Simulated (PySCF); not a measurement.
C4H12NPSi2

```xyz
20

N     1.4746   -1.6686   -0.4896
Si    1.4163   -0.4141    0.6883
P     2.9417    1.0480   -0.0793
C    -0.3056    0.3752    0.5968
C    -0.5178    1.1207   -0.7337
C    -1.8993    0.8962   -1.2537
C    -2.6721   -0.0070   -0.6588
Si   -1.7894   -0.8092    0.7817
H     0.8009   -2.4147   -0.4426
H     2.3640   -2.0154   -0.8095
H     1.6844   -0.8399    2.0799
H     4.0201    0.4229    0.5176
H     2.7973    1.9226    0.9814
H    -0.3772    1.1021    1.4095
H     0.1897    0.7622   -1.4910
H    -0.3258    2.1915   -0.6180
H    -2.2057    1.4711   -2.1192
H    -3.6689   -0.2228   -1.0087
H    -1.4763   -2.2293    0.5640
H    -2.4562   -0.6809    2.0820
```

Geometry: GFN2-xTB.

The calculation used PBE0/pcSseg-1, SCF density, gas phase, non-relativistic in PySCF.

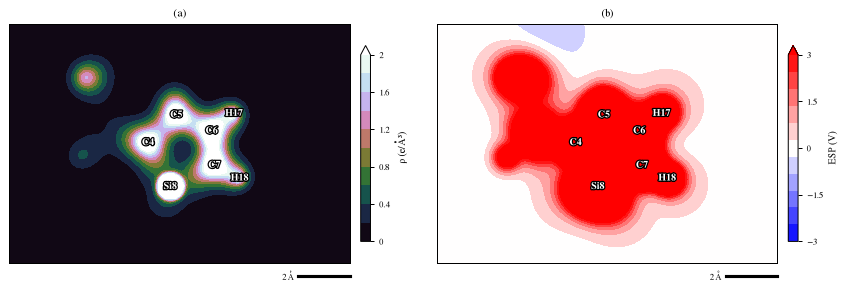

Figure 1. (a) total electron density; (b) electrostatic potential on the plane of atoms Si8, C7 and H18.

**What does the map show?**

The plane passes through C, Si and H nuclei. C–C (1.33 Å): ρ is about 2.3 e/Å³ halfway. C–Si (1.87 Å): the density is about 0.94 e/Å³ at the midpoint. C–C (1.49 Å): ρ at the midpoint is about 1.7 e/Å³. C–C (1.54 Å): the density is about 1.6 e/Å³ at the midpoint. In this plane, outside the dense part of the molecule, the potential is most negative (−0.5 V) near P3, which lies off the plane.

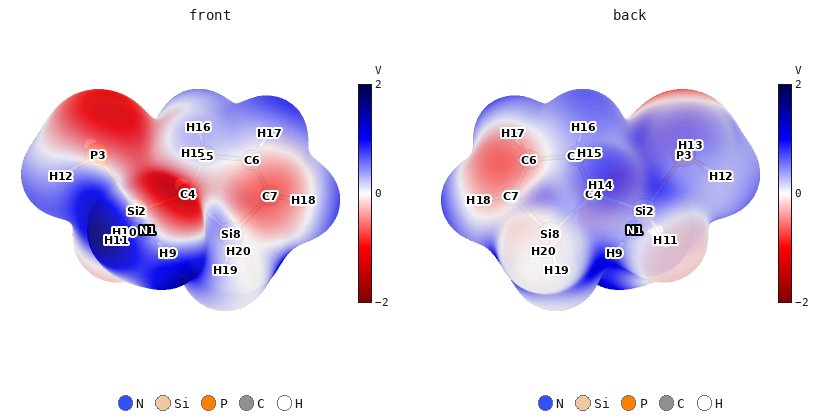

Figure 2. The molecular electrostatic potential painted on the density surface at 0.002 e/bohr³, seen from the front and from behind; the colour scale runs from red (negative) to blue (positive).

**Where is the surface potential most negative and most positive?**

The most negative region (about −1.2 V, or −28 kcal/mol for a unit charge) lies over N1, the most positive (about +1.6 V, or +37 kcal/mol for a unit charge) over H10. N1 is a likely acceptor of a hydrogen bond.

Run time: the PBE0/pcSseg-1 NMR shielding run behind this (20 atoms in its input) took 54 s on one thread of Arm Neoverse V1, with a peak memory of 1 GiB. The host was shared, so the time is rough.
